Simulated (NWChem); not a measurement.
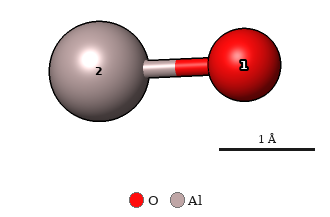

**Figure 1.** The input geometry (ball-and-stick view, seen at a tilt; atoms are numbered from 1 in the order of the input). Sticks mark near contacts. Bond lengths as drawn: Al–O 1.62 Å.

Run report: AlO, polarizability calculation

- system: AlO (oxoaluminum), multiplicity 2, SMILES [O]=[Al]
- method: PBE/aug-cc-pVDZ, UKS (NWChem 7.3.0)

The run did not end well. The geometry comes from this level: PBE0-D4/def2-TZVP.

Input:
```
echo
start alo
title "oxoaluminum"
memory total 2200 mb

geometry noautosym nocenter noautoz
  O      0.000000     0.000000    -0.024920
  Al     0.000000     0.000000     1.594970
end

basis spherical bse
  * library aug-cc-pVDZ
end

dft
  xc xpbe96 cpbe96
  mult 2
  grid lebedev 150 18
  convergence energy 1e-08
  maxiter 100
  mulliken
  noprint "final vectors analysis"
end

property
  response 1 0
end

task dft property
```

Run on 1 thread of AMD EPYC 7571, 12 GiB of memory available, shared host.

Launched with:
```bash
nwchem alo.nw > alo.out
```

Log:
```
============================== echo of input deck ==============================
echo
start alo
title "oxoaluminum"
memory total 2200 mb

geometry noautosym nocenter noautoz
  O      0.000000     0.000000    -0.024920
  Al     0.000000     0.000000     1.594970
end

basis spherical bse
  * library aug-cc-pVDZ
end

dft
  xc xpbe96 cpbe96
  mult 2
  grid lebedev 150 18
  convergence energy 1e-08
  maxiter 100
  mulliken
  noprint "final vectors analysis"
end

property
  response 1 0
end

task dft property
================================================================================

             Northwest Computational Chemistry Package (NWChem) 7.3.0
             --------------------------------------------------------

           Job information
           ---------------

    nwchem branch   = 7.3.0
    use scalapack   = T
    input           = alo.nw
    prefix          = alo.
    data base       = ./alo.db
    status          = startup
    nproc           =        1

           Memory information
           ------------------

    heap     =     72089600 doubles =      550.0 Mbytes
    stack    =     72089597 doubles =      550.0 Mbytes
    global   =    144179200 doubles =     1100.0 Mbytes (distinct from heap & stack)
    total    =    288358397 doubles =     2200.0 Mbytes
    verify   = yes
    hardfail = no

           Directory information
           ---------------------

  0 permanent = .
  0 scratch   = .

                                NWChem Input Module
                                -------------------

                                    oxoaluminum
                                    -----------

 Scaling coordinates for geometry "geometry" by  1.889725989
 (inverse scale =  0.529177249)

                             Geometry "geometry" -> ""
                             -------------------------

 Output coordinates in angstroms (scale by  1.889725989 to convert to a.u.)

  No.       Tag          Charge          X              Y              Z
 ---- ---------------- ---------- -------------- -------------- --------------
    1 O                    8.0000     0.00000000     0.00000000    -0.02492000
    2 Al                  13.0000     0.00000000     0.00000000     1.59497000

      Atomic Mass
      -----------

      O                 15.994910
      Al                26.981540

 Effective nuclear repulsion energy (a.u.)      33.9741796640

            Nuclear Dipole moment (a.u.)
            ----------------------------
        X                 Y               Z
 ---------------- ---------------- ----------------
     0.0000000000     0.0000000000    38.8059956070

            XYZ format geometry
            -------------------
     2
 geometry
 O                     0.00000000     0.00000000    -0.02492000
 Al                    0.00000000     0.00000000     1.59497000

 ==============================================================================
                                internuclear distances
 ------------------------------------------------------------------------------
       center one      |      center two      | atomic units |  angstroms
 ------------------------------------------------------------------------------
    2 Al               |   1 O                |     3.06115  |     1.61989
 ------------------------------------------------------------------------------
                         number of included internuclear distances:          1
 ==============================================================================

 Summary of "ao basis" -> "" (spherical)
 ------------------------------------------------------------------------------
       Tag                 Description            Shells   Functions and Types
 ---------------- ------------------------------  ------  ---------------------
 *                        aug-cc-pVDZ                 on all atoms

  pbe96 is a nonlocal functional; adding pw91lda local functional.
                              NWChem Property Module
                              ----------------------

                                    oxoaluminum

                                 NWChem DFT Module
                                 -----------------

                                    oxoaluminum

                      Basis "ao basis" -> "ao basis" (spherical)
                      -----
  [basis functions not shown]

 Summary of "ao basis" -> "ao basis" (spherical)
 ------------------------------------------------------------------------------
       Tag                 Description            Shells   Functions and Types
 ---------------- ------------------------------  ------  ---------------------
 O                        aug-cc-pVDZ                9       23   4s3p2d
 Al                       aug-cc-pVDZ               11       27   5s4p2d

 Summary of "ao basis" -> "ao basis" (spherical)
 ------------------------------------------------------------------------------
       Tag                 Description            Shells   Functions and Types
 ---------------- ------------------------------  ------  ---------------------
 O                        aug-cc-pVDZ                9       23   4s3p2d
 Al                       aug-cc-pVDZ               11       27   5s4p2d

  Caching 1-el integrals
  itol2e modified to match energy
  convergence criterion.
  tol_rho modified to match energy
  convergence criterion.

            General Information
            -------------------
          SCF calculation type: DFT
          Wavefunction type:  spin polarized.
          No. of atoms     :     2
          No. of electrons :    21
           Alpha electrons :    11
            Beta electrons :    10
          Charge           :     0
          Spin multiplicity:     2
          Use of symmetry is: off; symmetry adaption is: off
          Maximum number of iterations: 100
          AO basis - number of functions:    50
                     number of shells:    20
          Convergence on energy requested:  1.00D-08
          Convergence on density requested:  1.00D-05
          Convergence on gradient requested:  5.00D-04

              XC Information
              --------------
          PerdewBurkeErnzerhof Exchange Functional  1.000
            Perdew 1991 LDA Correlation Functional  1.000 local
           PerdewBurkeErnz. Correlation Functional  1.000 non-local

             Grid Information
             ----------------
          Grid used for XC integration:  lebedev
          Radial quadrature: Mura-Knowles
          Angular quadrature: Lebedev.
          Tag              B.-S. Rad. Rad. Pts. Rad. Cut. Ang. Pts.
          ---              ---------- --------- --------- ---------
          O                   0.60      150          12.0      1454
          Al                  1.25      150          15.0      1454
          Grid pruning is: on
          Number of quadrature shells:   300
          Spatial weights used:  Erf1

          Convergence Information
          -----------------------
          Convergence aids based upon iterative change in
          total energy or number of iterations.
          Levelshifting, if invoked, occurs when the
          HOMO/LUMO gap drops below (HL_TOL):  1.00D-02
          DIIS, if invoked, will attempt to extrapolate
          using up to (NFOCK): 10 stored Fock matrices.

                    Damping( 0%)  Levelshifting(0.5)       DIIS
                  --------------- ------------------- ---------------
          dE  on:    start            ASAP                start
          dE off:    2 iters        100 iters           100 iters

      Screening Tolerance Information
      -------------------------------
          Density screening/tol_rho:  1.00D-11
          AO Gaussian exp screening on grid/accAOfunc:  18
          CD Gaussian exp screening on grid/accCDfunc:  20
          XC Gaussian exp screening on grid/accXCfunc:  20
          Schwarz screening/accCoul:  1.00D-09

      Superposition of Atomic Density Guess
      -------------------------------------

 Sum of atomic energies:        -316.64164678

      Non-variational initial energy
      ------------------------------

 Total energy =    -316.547357
 1-e energy   =    -507.016759
 2-e energy   =     156.495222
 HOMO         =      -0.262616
 LUMO         =       0.007123

   Time after variat. SCF:      1.5

     ---------------------------------------------
      Total Density - Mulliken Population Analysis
     ---------------------------------------------

    Atom       Charge   Shell Charges
 -----------   ------   -------------------------------------------------------
    1 O    8     9.59   2.00  0.90  1.06  0.01  3.21  2.27  0.12  0.00  0.01
    2 Al  13    11.41   2.00  2.01  0.58  0.59  0.03  6.00  0.13  0.03 -0.00  0.04  0.00

     --------------------------------------------
      Spin Density - Mulliken Population Analysis
     --------------------------------------------

    Atom       Charge   Shell Charges
 -----------   ------   -------------------------------------------------------
    1 O    8     0.03  -0.00  0.01 -0.01 -0.08  0.11  0.04 -0.04 -0.00 -0.00
    2 Al  13     0.97   0.00  0.00  0.32  0.55  0.03  0.00  0.05  0.00  0.00  0.00 -0.00
   Time prior to 1st pass:      1.5

 Grid_pts file          = ./alo.gridpts.0
 Record size in doubles =  12289        No. of grid_pts per rec  =   3070
 Max. records in memory =    158        Max. recs in file   = *********

 Grid integrated density:      20.999999769710
 Requested integration accuracy:   0.10E-07

           Memory utilization after 1st SCF pass:
           Heap Space remaining (MW):       36.59            36590280
          Stack Space remaining (MW):       72.09            72089068

   convergence    iter        energy       DeltaE   RMS-Dens  Diis-err    time
 ---------------- ----- ----------------- --------- --------- ---------  ------
 d= 0,ls=0.0,diis     1   -317.1779968597 -3.51D+02  3.65D-02  3.56D-01     6.0
                                                     2.96D-02  3.65D-01
 Grid integrated density:      20.999999744585
 Requested integration accuracy:   0.10E-07
 d= 0,ls=0.0,diis     2   -310.3526683979  6.83D+00  3.25D-02  5.37D+00     9.7
                                                     2.71D-02  4.76D+00
 Grid integrated density:      20.999999700610
 Requested integration accuracy:   0.10E-07
 d= 0,ls=0.0,diis     3   -317.3913604783 -7.04D+00  3.51D-03  2.22D-02    13.6
                                                     3.68D-03  2.49D-02
 Grid integrated density:      20.999999668418
 Requested integration accuracy:   0.10E-07
 d= 0,ls=0.0,diis     4   -317.4111198098 -1.98D-02  1.16D-03  1.62D-03    17.3
                                                     7.79D-04  1.23D-03
 d= 0,ls=0.0,diis     5   -317.4118882294 -7.68D-04  2.78D-04  6.41D-04    21.3
                                                     8.89D-05  3.97D-04
  Resetting Diis
 d= 0,ls=0.0,diis     6   -317.4120394487 -1.51D-04  1.57D-04  3.35D-04    25.4
                                                     1.27D-04  2.23D-04
 d= 0,ls=0.0,diis     7   -317.4120765704 -3.71D-05  8.18D-04  2.30D-04    29.4
                                                     1.15D-03  1.95D-04
 d= 0,ls=0.0,diis     8   -317.4088924080  3.18D-03  5.91D-04  6.57D-03    33.8
                                                     9.33D-04  6.95D-03
 d= 0,ls=0.0,diis     9   -317.4121879804 -3.30D-03  4.14D-05  1.25D-05    38.1
                                                     8.38D-05  1.82D-05
 d= 0,ls=0.0,diis    10   -317.4121979658 -9.99D-06  2.49D-05  8.07D-07    42.3
                                                     1.27D-05  2.71D-07
 d= 0,ls=0.0,diis    11   -317.4121984450 -4.79D-07  5.62D-06  4.99D-08    46.4
                                                     2.54D-06  2.41D-08
 d= 0,ls=0.0,diis    12   -317.4121984703 -2.53D-08  3.85D-07  1.35D-09    50.4
                                                     1.02D-06  2.28D-09
 d= 0,ls=0.0,diis    13   -317.4121984714 -1.14D-09  6.36D-08  2.46D-11    54.4
                                                     7.75D-08  2.20D-11

         Total DFT energy =     -317.412198471395
      One electron energy =     -508.422694135822
           Coulomb energy =      183.997093992592
    Exchange-Corr. energy =      -26.960777992197
 Nuclear repulsion energy =       33.974179664032

 Numeric. integr. density =       20.999999985531

     Total iterative time =     52.9s

     ---------------------------------------------
      Total Density - Mulliken Population Analysis
     ---------------------------------------------

    Atom       Charge   Shell Charges
 -----------   ------   -------------------------------------------------------
    1 O    8     8.83   2.01  0.86  1.05  0.10  2.71  1.83  0.24  0.00  0.02
    2 Al  13    12.17   2.00  2.02  0.77  0.55  0.00  6.01  0.58  0.16 -0.00  0.09 -0.01

     --------------------------------------------
      Spin Density - Mulliken Population Analysis
     --------------------------------------------

    Atom       Charge   Shell Charges
 -----------   ------   -------------------------------------------------------
    1 O    8     0.34   0.00  0.01 -0.00 -0.01  0.25  0.11 -0.02  0.00 -0.00
    2 Al  13     0.66   0.00 -0.00  0.15  0.27  0.00  0.00  0.20  0.06 -0.00 -0.02 -0.00

     -------------------------------------------
      Total Density - Lowdin Population Analysis
     -------------------------------------------

    Atom       Charge   Shell Charges
 -----------   ------   -------------------------------------------------------
    1 O    8     8.72   1.92  0.88  0.73  0.17  2.56  1.85  0.49  0.00  0.11
    2 Al  13    12.28   2.00  1.74  0.73  0.40  0.11  5.89  0.72  0.34  0.02  0.27  0.07

     ------------------------------------------
      Spin Density - Lowdin Population Analysis
     ------------------------------------------

    Atom       Charge   Shell Charges
 -----------   ------   -------------------------------------------------------
    1 O    8     0.37   0.00  0.00  0.00  0.03  0.25  0.09  0.00  0.00 -0.00
    2 Al  13     0.63  -0.00 -0.00  0.12  0.15  0.07  0.00  0.23  0.06  0.00 -0.01  0.00

   alpha - beta orbital overlaps
   -----------------------------

   alpha      1      2      3      4      5      6      7      8      9     10
    beta      1      2      3      4      5      6      7      8      9     10
 overlap   1.000  1.000  1.000  1.000  1.000  1.000  1.000  0.998  1.000  1.000

   alpha     11     12     13     14     15     16     17     18     19     20
    beta     11     12     13     14     15     16     17     18     19     20
 overlap   0.997  0.995  0.995  0.973  0.992  0.990  0.990  0.977  1.000  1.000

   alpha     21     22     23     24     25     26     27     28     29     30
    beta     21     22     23     26     24     25     27     28     29     30
 overlap   0.997  0.997  0.998  0.990  0.997  0.997  0.983  0.992  0.992  0.988

   alpha     31     32     33     34     35     36     37     38     39     40
    beta     31     32     33     34     35     36     37     38     39     40
 overlap   1.000  1.000  0.992  0.992  0.999  0.999  1.000  1.000  1.000  1.000

   alpha     41     42     43     44     45     46     47     48     49     50
    beta     41     42     43     44     45     47     46     48     49     50
 overlap   1.000  1.000  1.000  1.000  1.000  1.000  1.000  1.000  1.000  1.000

     --------------------------
     Expectation value of S2:
     --------------------------
      <S2> =      0.7544 (Exact =     0.7500)

 center of mass
 --------------
 x =   0.00000000 y =   0.00000000 z =   1.87476275

 moments of inertia (a.u.)
 ------------------
          94.099370154497           0.000000000000           0.000000000000
           0.000000000000          94.099370154497           0.000000000000
           0.000000000000           0.000000000000           0.000000000000

     Multipole analysis of the density
     ---------------------------------

     L   x y z        total         alpha         beta         nuclear
     -   - - -        -----         -----         ----         -------
     0   0 0 0     -0.000000    -11.000000    -10.000000     21.000000

     1   1 0 0     -0.000000     -0.000000     -0.000000      0.000000
     1   0 1 0      0.000000      0.000000      0.000000      0.000000
     1   0 0 1      1.632598    -20.063341    -17.110056     38.805996

     2   2 0 0    -12.148029     -6.919285     -5.228743      0.000000
     2   1 1 0     -0.000000     -0.000000     -0.000000      0.000000
     2   1 0 1      0.000000      0.000000     -0.000000      0.000000
     2   0 2 0    -12.148029     -6.919285     -5.228743      0.000000
     2   0 1 1      0.000000     -0.000000      0.000000      0.000000
     2   0 0 2     -7.889844    -70.753132    -55.253410    118.116698

 *** CALLING NEW AORESP DRIVER FOR CLOSED AND OPEN SHELLS ***
 Entering AOResponse driver routine

          ****************
          *** RESPONSE ***
          ****************

          -----------------------------------------------
          Solving response equations for perturbing field
          -----------------------------------------------

 number of frequencies:     1
 frequency in a.u.:  0.0000000E+00
 Perturbing field: electric
 Using El. Dipole Length Gauge

 Setting up CPKS with frequency omega =      0.00000000 a.u.

 STATIC response

                                NWChem CPHF Module
                                ------------------

  scftype          =     UHF
  nalpha           =       11
  nbeta            =       10
  variables        =      829
  # of vectors     =        3
  tolerance        = 0.10D-03
  level shift      = 0.00D+00
  max iterations   =       50
  max subspace     =       30

 SCF residual:    5.6065220495363534E-006

Iterative solution of linear equations
  No. of variables      829
  No. of equations        3
  Maximum subspace       30
        Iterations       50
       Convergence  1.0D-04
        Start time     58.5

   iter   nsub   residual    time
   ----  ------  --------  ---------
     1      3    2.78D+01      72.1
     2      6    9.06D+00      85.9
     3      9    9.30D-01      98.7
     4     12    1.33D-01     111.7
     5     15    8.16D-02     125.0
     6     18    1.08D-02     138.0
     7     21    3.30D-03     150.2
     8     24    2.65D-04     162.3
```

What the run reported:

```csv
quantity,value
outcome,stopped at the time limit
basis functions,50
wall time,2.7 min
peak memory,0.12 GiB
```

The run was cut off by its time limit, so the output is incomplete.
